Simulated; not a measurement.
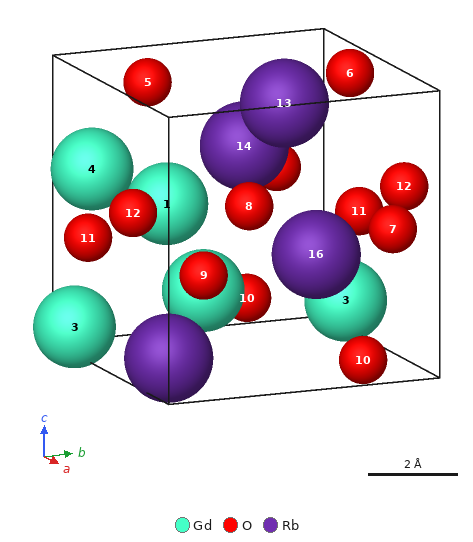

Fig. 1: The starting structure (spheres-only view of the cell of the calculation, seen slightly off an axis; atoms are numbered from 1 in the order of the input). An atom can appear more than once, as a periodic image.

**RbGdO₂: molecular dynamics (part 1 of 5)**

- system: RbGdO₂ (disordered cell, 16 atoms in the cell)
- method: DFT PBEsol, scalar-relativistic, plane waves, PAW, spin-polarised

It belongs to a series of runs on one base structure; here: melt, thermostat set to 3300 K. Figures and captions count atoms from 1; the log counts them from 0 in places.

**The input**
```yaml
crystal:
  lattice:
    - [6.6853760641, 0.0, 0.0]
    - [0.0, 6.6853760641, 0.0]
    - [0.0, 0.0, 6.6853760641]
  atoms:
    - { symbol: Gd, position: [0.5560360351, 0.1831771299, 0.586364172], spin: 7.47 }
    - { symbol: Gd, position: [0.1985198719, 0.4703412299, 0.1798833736], spin: 7.47 }
    - { symbol: Gd, position: [0.2412461146, 0.9771187047, 1.1082606167], spin: 7.47 }
    - { symbol: Gd, position: [0.0566484213, 0.1208139964, 0.6049085289], spin: 7.47 }
    - { symbol: O, position: [0.2024698367, 0.2632219913, 0.9252556536] }
    - { symbol: O, position: [0.4873900838, 0.8880009057, 0.961377481] }
    - { symbol: O, position: [0.0282992308, 0.8143422222, 0.5415409642] }
    - { symbol: O, position: [0.8398532777, 0.3654093617, 0.6221494438] }
    - { symbol: O, position: [0.4738469414, 0.3539869676, 0.302563832] }
    - { symbol: O, position: [1.0102846774, 0.7125135451, 0.0913374198] }
    - { symbol: O, position: [0.3369218094, -0.0136493443, 0.4386013549] }
    - { symbol: O, position: [0.7677786486, 0.967798511, 0.6197310309] }
    - { symbol: Rb, position: [0.6892998922, 0.5596521369, 0.9303186448] }
    - { symbol: Rb, position: [0.2606272233, 0.595128376, 0.6855968843] }
    - { symbol: Rb, position: [0.7663215877, 0.1000405951, 0.1012626655] }
    - { symbol: Rb, position: [0.6996526381, 0.6725537886, 0.3952567477] }
basis:
  ecutwfc: 420
kpoints:
  mp_grid: { grid: [1, 1, 1] }
hamiltonian:
  xc: pbesol
scf:
  occupations: { method: gaussian, width: 0.1 }
  lower_state_search: "off"
  convergence: { dr2_threshold: 1.0e-06 }
output:
  forces: true
  stress: true
  eigenvalues: true
  populations: true
magnetization:
  spin_polarized: true
md:
  timestep: 2.0
  n_steps: 240
  ensemble: nvt_langevin
  friction: 0.04
  temperature: 3300
  initial_velocities: maxwell_boltzmann
  seed: 868136
```

Hardware: 8 threads of Arm Neoverse V1, 24 GiB of memory available, shared host.

Command:
```bash
dft run input.yaml --threads 8 --pin off --max-ram 14336MiB --backend cpu --events-out ev --progress --plain --runs-dir out
```

**What the program printed**
```
Warning: md: disabling space-group detection — thermal motion breaks the input geometry's symmetry, so no spatial operation reduces the k-mesh or symmetrises the density; time reversal is kept, so that k and −k are solved as one point where they differ and the mesh holds both, and exact exchange and, on two spinor components, a DFT+U term hold to it where the run has them: on two components no moment then forms, and a state that bears one, which a typed moment (crystal.atoms[].spin; refused beside efield: under a hybrid functional) reaches, can lie lower, under hf by electronvolts; crystal.symmetry.detect: false (a key that needs symmetry detection or time reversal refuses this as the deck is read) with time_reversal: false beside it drops time reversal too
Warning: scf.convergence.dr2_threshold = 1e-6 eV is looser than this run's default, which is 1e-7 eV or tighter. The error in the forces grows as the threshold's square root, so leave the key out unless less accurate forces are enough
Warning: output.stress: scf.convergence.dr2_threshold = 1e-6 eV is looser than the 1.6e-9 eV advised for a printed stress (1e-10 eV for each atom of the cell: 16). What an SCF threshold leaves in a stress goes as its square root, and in the free energy as the threshold itself, and one threshold admits the most on a small cell: of the crystals measured, under no hybrid functional and no lock of the moments, on runs that ended without the residual-converged pass, on stresses that held no estimate of that error, the worst erred by over 100 MPa in a component at 1e-7 eV an atom and by under 5 at 1e-10. Set scf.convergence.dr2_threshold to 1.6e-9 eV or tighter. The threshold is an SCF's pass mark: one that does not reach it within its budget of iterations ends unconverged, or closes short of it on a stop that the run arms, and scf.convergence.dr2_threshold's page says what that costs each kind of run
Gd: projections on atomic orbitals take those of the free atom [Kr 4d10] 4f7 5s2 5p6 5d1 6s2, of charge +0.00 (hamiltonian.pseudopotentials.projection_atoms); the dataset's partial waves leave at most 2.5e-4 of an orbital's norm unspanned inside its sphere
Engine: dft, aarch64-unknown-linux-gnu
Pseudopotentials: kind: paw
Pseudopotential: Gd, paw, valence charge 18, recommended cutoff 420 eV (normal), Gd.paw
Pseudopotential: O, paw, valence charge 6, recommended cutoff 420 eV (normal), O.paw
Pseudopotential: Rb, paw, valence charge 9, recommended cutoff 420 eV (normal), Rb.paw
Functional definition: PBEsol
  exchange = pbesol_x
  correlation = pbesol_c
Crystal: 16 atoms, lattice volume = 298.798 Å³
Basis set: ecut = 420 eV, 5743 PW (Γ), exchange–correlation on 90×90×90 points (8 copies of the dense FFT grid, shifted against one another)
Bands: 112, of which v1, the nominal top of the filled ones, is band 78 counted from 1 (77 counted from 0)
Symmetry: 1 space group operations
k-points: 1
Non-local potential: Gd, projectors of the file, l = 0: 3, l = 1: 2, l = 2: 2, l = 3: 3
Non-local potential: O, projectors of the file, l = 0: 2, l = 1: 2, l = 2: 1
Non-local potential: Rb, projectors of the file, l = 0: 3, l = 1: 2, l = 2: 2
PAW form: soft (Blöchl's): semilocal exchange-correlation on the pseudo side does not see the compensation charge
PAW frozen core: Gd, regenerated for the run's functional, and the local potential with it (the file was generated under x = pbe(κ = 0.804, μ = 0.2195149727645171), c = pbe(β = 0.06672455060314922))
PAW frozen core: O, regenerated for the run's functional, and the local potential with it (the file was generated under x = pbe(κ = 0.804, μ = 0.2195149727645171), c = pbe(β = 0.06672455060314922))
PAW frozen core: Rb, regenerated for the run's functional, and the local potential with it (the file was generated under x = pbe(κ = 0.804, μ = 0.2195149727645171), c = pbe(β = 0.06672455060314922))
PAW one-centre angular grid: Gd, 590 points (default); XC on 64 Gauss nodes
PAW one-centre angular grid: O, 110 points (default); XC on 64 Gauss nodes
PAW one-centre angular grid: Rb, 110 points (default); XC on 64 Gauss nodes
Initial density: superposition of atomic densities (chi_scale 0.1, normalization cell, long waves kept (reshape's long-wave potential 0.13 eV rms))
Starting moments: Σ|m| = 29.88 μB on 4 of 16 sites
Initial wavefunctions: pseudopotential atomic-orbital guess
Functional: x = pbesol(κ = 0.804, μ = 0.12345679012345678), c = pbesol(β = 0.046)
SCF iter   1: F=—  HF=-54292.895080 eV  |F-HF|=—  |Δ(HF+E_count)|=         —  Δρ=3.26e-1 (↑1.93e-1 ↓3.26e-1)  dr2=9.52e2  dr2_m=4.84e1  M=16.387 μB ∫|m|=17.285 μB  β_m=0.02  ethr=3.10e-3  ⟨swp⟩=7.0  Hψ=913  notcnv=0
Mixer restart at iter 1: flushing history
preconditioner: auto → Kerker (q_TF=auto, 2.448 Å⁻¹)  [metal: Δε(μ)=0.054 eV  Ē_g=11.367 eV  σ=0.100 eV  W_gap=0.30  n_scr=80 (ndim 8)  ℏωp=25.4 eV  f_vac=0.000  D(μ)=28.38/eV (n_scr^D=364)]
spin=Collinear: Kerker preconditioning applied to the charge; magnetization (m = ρ↑ − ρ↓) channel mixes plain (no charge-response kernel on spin).
SCF iter   2: F=—  HF=-54276.682059 eV  |F-HF|=—  |Δ(HF+E_count)|=    1.62e1  Δρ=1.71e-1 (↑1.71e-1 ↓1.32e-1)  dr2=2.46e2  dr2_m=2.77e1  M=23.199 μB ∫|m|=23.666 μB  β_m=0.07  ethr=3.10e-3  ⟨swp⟩=3.0  Hψ=446  notcnv=0  defer=33
Mixer restart at iter 2: flushing history
SCF iter   3: F=—  HF=-54271.692681 eV  |F-HF|=—  |Δ(HF+E_count)|=    4.99e0  Δρ=1.57e-1 (↑1.42e-1 ↓1.57e-1)  dr2=2.80e1  dr2_m=5.63e1  M=28.000 μB ∫|m|=28.615 μB  β_m=0.20  ethr=3.10e-3  ⟨swp⟩=3.5  Hψ=441  notcnv=0  defer=33
Mixer restart at iter 3: flushing history
SCF iter   4: F=—  HF=-54270.614023 eV  |F-HF|=—  |Δ(HF+E_count)|=    1.08e0  Δρ=1.32e-1 (↑1.16e-1 ↓1.32e-1)  dr2=2.07e1  dr2_m=3.87e1  M=28.000 μB ∫|m|=28.566 μB  β_m=0.36  ethr=3.10e-3  ⟨swp⟩=2.0  Hψ=286  notcnv=0  defer=33
Mixer restart at iter 4: flushing history
SCF iter   5: F=—  HF=-54268.487550 eV  |F-HF|=—  |Δ(HF+E_count)|=    2.13e0  Δρ=9.37e-2 (↑7.85e-2 ↓9.37e-2)  dr2=1.32e1  dr2_m=1.82e1  M=28.000 μB ∫|m|=28.467 μB  β_m=0.49  ethr=3.10e-3  ⟨swp⟩=2.0  Hψ=382  notcnv=0  defer=33
Mixer restart at iter 5: flushing history
SCF iter   6: F=—  HF=-54266.768080 eV  |F-HF|=—  |Δ(HF+E_count)|=    1.72e0  Δρ=5.70e-2 (↑4.42e-2 ↓5.70e-2)  dr2=6.03e0  dr2_m=6.02e0  M=28.073 μB ∫|m|=28.796 μB  β_m=0.42  ethr=3.10e-3  ⟨swp⟩=2.5  Hψ=447  notcnv=0  defer=33
Mixer restart at iter 6: flushing history
SCF iter   7: F=—  HF=-54267.154753 eV  |F-HF|=—  |Δ(HF+E_count)|=   3.87e-1  Δρ=4.00e-2 (↑2.85e-2 ↓4.00e-2)  dr2=3.84e0  dr2_m=2.56e0  M=28.029 μB ∫|m|=29.206 μB  β_m=0.18  ethr=3.10e-3  ⟨swp⟩=1.5  Hψ=219  notcnv=0  defer=33
Mixer restart at iter 7: flushing history
spin-set hold released at iteration 7 (site moments contracting): the magnetisation degrees of freedom join the quasi-Newton model from the next iteration; the mixer history was flushed
SCF iter   8: F=—  HF=-54270.691376 eV  |F-HF|=—  |Δ(HF+E_count)|=    3.54e0  Δρ=3.42e-2 (↑2.47e-2 ↓3.42e-2)  dr2=2.75e0  dr2_m=1.96e0  M=28.003 μB ∫|m|=29.417 μB  β_m=0.30  ethr=2.46e-3  ⟨swp⟩=1.5  Hψ=219  notcnv=0  defer=33
SCF iter   9: F=—  HF=-54278.044915 eV  |F-HF|=—  |Δ(HF+E_count)|=    7.35e0  Δρ=6.67e-3 (↑6.67e-3 ↓5.43e-3)  dr2=6.46e-1  dr2_m=2.66e-2  M=28.000 μB ∫|m|=29.938 μB  β_m=0.37  ethr=1.76e-3  ⟨swp⟩=3.0  Hψ=442  notcnv=0  defer=33
SCF iter  10: F=—  HF=-54277.988940 eV  |F-HF|=—  |Δ(HF+E_count)|=   5.60e-2  Δρ=4.99e-3 (↑3.80e-3 ↓4.99e-3)  dr2=3.33e-1  dr2_m=1.48e-2  M=28.000 μB ∫|m|=29.997 μB  β_m=0.53  ethr=4.14e-4  ⟨swp⟩=2.5  Hψ=319  notcnv=0  defer=33
SCF iter  11: F=—  HF=-54277.981019 eV  |F-HF|=—  |Δ(HF+E_count)|=   7.92e-3  Δρ=2.46e-3 (↑2.46e-3 ↓2.18e-3)  dr2=1.65e-1  dr2_m=3.44e-3  M=28.000 μB ∫|m|=30.014 μB  β_m=0.63  ethr=2.14e-4  ⟨swp⟩=2.5  Hψ=272  notcnv=0  defer=33
SCF iter  12: F=—  HF=-54277.964423 eV  |F-HF|=—  |Δ(HF+E_count)|=   1.66e-2  Δρ=1.17e-3 (↑1.12e-3 ↓1.17e-3)  dr2=5.48e-2  dr2_m=1.85e-4  M=28.000 μB ∫|m|=30.070 μB  β_m=0.68  ethr=1.06e-4  ⟨swp⟩=3.0  Hψ=327  notcnv=0  defer=33
SCF iter  13: F=—  HF=-54277.960838 eV  |F-HF|=—  |Δ(HF+E_count)|=   3.58e-3  Δρ=1.04e-3 (↑8.70e-4 ↓1.04e-3)  dr2=2.67e-2  dr2_m=2.67e-4  M=28.000 μB ∫|m|=30.060 μB  β_m=0.84  ethr=3.51e-5  ⟨swp⟩=2.5  Hψ=296  notcnv=0  defer=33
SCF iter  14: F=—  HF=-54277.958053 eV  |F-HF|=—  |Δ(HF+E_count)|=   2.79e-3  Δρ=6.19e-4 (↑5.63e-4 ↓6.19e-4)  dr2=5.96e-3  dr2_m=5.05e-5  M=28.000 μB ∫|m|=30.065 μB  β_m=0.72  ethr=1.71e-5  ⟨swp⟩=2.0  Hψ=336  notcnv=0  defer=33
SCF iter  15: F=—  HF=-54277.956723 eV  |F-HF|=—  |Δ(HF+E_count)|=   1.33e-3  Δρ=2.75e-4 (↑2.75e-4 ↓2.00e-4)  dr2=1.04e-3  dr2_m=5.41e-5  M=28.000 μB ∫|m|=30.061 μB  β_m=0.79  ethr=3.82e-6  ⟨swp⟩=2.0  Hψ=393  notcnv=0  defer=33
SCF iter  16: F=—  HF=-54277.956870 eV  |F-HF|=—  |Δ(HF+E_count)|=   1.47e-4  Δρ=1.91e-4 (↑1.91e-4 ↓1.58e-4)  dr2=4.96e-4  dr2_m=1.10e-5  M=28.000 μB ∫|m|=30.062 μB  β_m=0.81  ethr=6.65e-7  ⟨swp⟩=2.0  Hψ=383  notcnv=0  defer=33
SCF iter  17: F=—  HF=-54277.956882 eV  |F-HF|=—  |Δ(HF+E_count)|=   1.27e-5  Δρ=1.60e-4 (↑1.48e-4 ↓1.60e-4)  dr2=3.75e-4  dr2_m=2.70e-6  M=28.000 μB ∫|m|=30.061 μB  β_m=0.68  ethr=3.18e-7  ⟨swp⟩=2.0  Hψ=336  notcnv=0  defer=33
SCF iter  18: F=—  HF=-54277.956821 eV  |F-HF|=—  |Δ(HF+E_count)|=   6.17e-5  Δρ=4.42e-5 (↑4.42e-5 ↓3.68e-5)  dr2=4.61e-5  dr2_m=6.77e-7  M=28.000 μB ∫|m|=30.060 μB  β_m=0.84  ethr=2.40e-7  ⟨swp⟩=2.0  Hψ=286  notcnv=0  defer=33
SCF iter  19: F=—  HF=-54277.956830 eV  |F-HF|=—  |Δ(HF+E_count)|=   9.05e-6  Δρ=4.80e-5 (↑4.43e-5 ↓4.80e-5)  dr2=2.95e-5  dr2_m=5.45e-7  M=28.000 μB ∫|m|=30.060 μB  β_m=0.74  ethr=2.95e-8  ⟨swp⟩=2.0  Hψ=347  notcnv=0  defer=33
SCF iter  20: F=—  HF=-54277.956826 eV  |F-HF|=—  |Δ(HF+E_count)|=   3.99e-6  Δρ=1.44e-5 (↑1.44e-5 ↓1.34e-5)  dr2=4.07e-6  dr2_m=1.77e-7  M=28.000 μB ∫|m|=30.059 μB  β_m=0.87  ethr=1.89e-8  ⟨swp⟩=2.0  Hψ=341  notcnv=0  defer=33
SCF iter  21: F=—  HF=-54277.956826 eV  |F-HF|=—  |Δ(HF+E_count)|=   4.23e-8  Δρ=1.22e-5 (↑1.22e-5 ↓1.10e-5)  dr2=2.18e-6  dr2_m=4.49e-8  M=28.000 μB ∫|m|=30.059 μB  β_m=0.81  ethr=2.61e-9  ⟨swp⟩=2.0  Hψ=341  notcnv=0  defer=33
SCF iter  22: F=-54277.956825 eV  HF=-54277.956825 eV  |F-HF|=5.40e-7  |Δ(HF+E_count)|=   1.99e-7  Δρ=6.35e-6 (↑6.35e-6 ↓6.12e-6)  dr2=6.81e-7  dr2_m=6.99e-9  M=28.000 μB ∫|m|=30.059 μB  ethr=6.41e-10  ⟨swp⟩=12.5  Hψ=1301  notcnv=0
SCF 1 converged in 22 iterations: F = -54277.956825 eV  dr2 = 6.81e-7
  greatest PAW one-centre occupation: 1.000 electrons in one spin orbital (limit 2), on the Gd atom at site 1 (counted from 0), in its partial waves of l = 0
md step     0: t =     0.00 fs  T =  3093.8 K  F+E_penalty+E_count = -54277.95682490 eV  E_kin = 6.398370 eV  P_inst = 5.8981 GPa  (22 SCF iters)
Initial density: handed on by an earlier stage of this run
Starting moments: Σ|m| = 29.88 μB on 4 of 16 sites; this step starts from the density that it was given
Initial wavefunctions: those handed on with the density
iter 1 solved again at ethr=2.84e-5 eV; its pass at ethr=3.10e-3 eV (dr2=4.43e-2 eV) is discarded
SCF iter   1: F=—  HF=-54277.937176 eV  |F-HF|=—  |Δ(HF+E_count)|=         —  Δρ=7.41e-3 (↑7.41e-3 ↓7.05e-3)  dr2=4.60e-2  dr2_m=1.24e-1  M=28.000 μB ∫|m|=30.054 μB  β_m=0.30  ethr=2.84e-5  ⟨swp⟩=2.0  Hψ=966  notcnv=0
preconditioner: auto → Resta (q_TF=auto, 2.448 Å⁻¹)  ε∞=5.3  [insulator: Δε(μ)=0.676 eV  Ē_g=12.292 eV  σ=0.100 eV  W_gap=1.00  n_scr=80 (ndim 8)  ℏωp=25.6 eV  f_vac=0.025  D(μ)=0.00/eV (n_scr^D=0)  ε∞_Penn≈5.3]
spin=Collinear: Resta preconditioning applied to the charge; magnetization (m = ρ↑ − ρ↓) channel mixes plain (no charge-response kernel on spin).
SCF iter   2: F=—  HF=-54277.955335 eV  |F-HF|=—  |Δ(HF+E_count)|=   1.82e-2  Δρ=5.25e-3 (↑5.25e-3 ↓5.12e-3)  dr2=1.57e-2  dr2_m=6.51e-2  M=28.000 μB ∫|m|=30.052 μB  β_m=0.63  ethr=2.84e-5  ⟨swp⟩=2.0  Hψ=249  notcnv=0
SCF iter   3: F=—  HF=-54277.984648 eV  |F-HF|=—  |Δ(HF+E_count)|=   2.93e-2  Δρ=2.22e-3 (↑2.22e-3 ↓1.47e-3)  dr2=3.48e-2  dr2_m=1.89e-3  M=28.000 μB ∫|m|=30.053 μB  β_m=0.51  ethr=1.01e-5  ⟨swp⟩=2.0  Hψ=410  notcnv=0
SCF iter   4: F=—  HF=-54277.979277 eV  |F-HF|=—  |Δ(HF+E_count)|=   5.37e-3  Δρ=1.94e-4 (↑1.94e-4 ↓1.91e-4)  dr2=3.39e-4  dr2_m=2.67e-5  M=28.000 μB ∫|m|=30.050 μB  β_m=0.67  ethr=1.01e-5  ⟨swp⟩=2.0  Hψ=360  notcnv=0
SCF iter   5: F=—  HF=-54277.979296 eV  |F-HF|=—  |Δ(HF+E_count)|=   1.81e-5  Δρ=1.55e-4 (↑1.55e-4 ↓1.34e-4)  dr2=2.26e-4  dr2_m=5.75e-6  M=28.000 μB ∫|m|=30.050 μB  β_m=0.61  ethr=2.17e-7  ⟨swp⟩=2.0  Hψ=348  notcnv=0
SCF iter   6: F=—  HF=-54277.979271 eV  |F-HF|=—  |Δ(HF+E_count)|=   2.48e-5  Δρ=4.37e-5 (↑4.37e-5 ↓4.00e-5)  dr2=2.57e-5  dr2_m=6.10e-7  M=28.000 μB ∫|m|=30.050 μB  β_m=0.72  ethr=1.45e-7  ⟨swp⟩=2.0  Hψ=334  notcnv=0
SCF iter   7: F=—  HF=-54277.979273 eV  |F-HF|=—  |Δ(HF+E_count)|=   2.56e-6  Δρ=1.73e-5 (↑1.73e-5 ↓1.71e-5)  dr2=4.41e-6  dr2_m=8.78e-8  M=28.000 μB ∫|m|=30.050 μB  β_m=0.82  ethr=1.65e-8  ⟨swp⟩=2.0  Hψ=299  notcnv=0
SCF iter   8: F=—  HF=-54277.979275 eV  |F-HF|=—  |Δ(HF+E_count)|=   1.48e-6  Δρ=1.88e-5 (↑1.88e-5 ↓1.81e-5)  dr2=3.94e-6  dr2_m=4.01e-8  M=28.000 μB ∫|m|=30.050 μB  β_m=0.67  ethr=6.41e-10  ⟨swp⟩=8.5  Hψ=1165  notcnv=0
SCF iter   9: F=-54277.979274 eV  HF=-54277.979274 eV  |F-HF|=2.52e-9  |Δ(HF+E_count)|=   5.39e-7  Δρ=2.81e-6 (↑2.81e-6 ↓2.72e-6)  dr2=1.02e-7  dr2_m=3.35e-9  M=28.000 μB ∫|m|=30.050 μB  ethr=6.41e-10  ⟨swp⟩=3.0  Hψ=811  notcnv=0
SCF 2 converged in 9 iterations: F = -54277.979274 eV  dr2 = 1.02e-7
[... from here on the iterations of each SCF are left out, up to the last one ...]
md step     1: t =     2.00 fs  T =  3768.4 K  F+E_penalty+E_count = -54277.97927425 eV  E_kin = 7.793720 eV  P_inst = 6.7165 GPa  (9 SCF iters)
[... from here on the SCF iterations and repeated set-up lines of each step are left out, up to the last step ...]
SCF 3 converged in 9 iterations: F = -54277.924576 eV  dr2 = 8.93e-8
md step     2: t =     4.00 fs  T =  3146.0 K  F+E_penalty+E_count = -54277.92457554 eV  E_kin = 6.506408 eV  P_inst = 6.7032 GPa  (9 SCF iters)
SCF 4 converged in 9 iterations: F = -54277.829853 eV  dr2 = 8.06e-8
md step     3: t =     6.00 fs  T =  2680.8 K  F+E_penalty+E_count = -54277.82985345 eV  E_kin = 5.544320 eV  P_inst = 7.0874 GPa  (9 SCF iters)
SCF 5 converged in 9 iterations: F = -54277.735086 eV  dr2 = 1.19e-7
md step     4: t =     8.00 fs  T =  2172.9 K  F+E_penalty+E_count = -54277.73508564 eV  E_kin = 4.493846 eV  P_inst = 7.4797 GPa  (9 SCF iters)
SCF 6 converged in 9 iterations: F = -54277.619619 eV  dr2 = 1.92e-7
```

Timing: the PBEsol dynamics run behind this (16 atoms in its input) took 5.7 min (wall time) on 8 threads of Arm Neoverse V1. The machine was shared with other jobs. The program was a development build.
